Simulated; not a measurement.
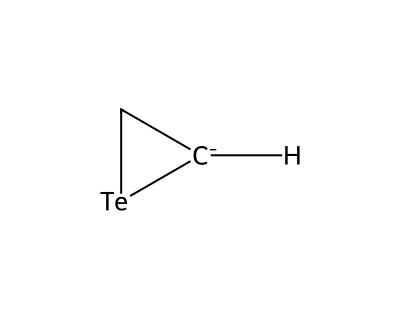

Source: calculation with the program.

2D structure. Charge −1, singlet.

> Transcribe the drawing into SMILES.

[CH-]1C[Te]1

> What is the molecular formula?

C2H3Te, charge -1.

> An optimisation with PBE0-D4/def2-TZVPD gave a structure of which point group?

C1.

The PBE0-D4/def2-TZVPD relaxation behind this (6 atoms in its input) took 35 s (wall time) on 2 threads of Arm Neoverse V1. The host was shared with other jobs. The program was a development build.
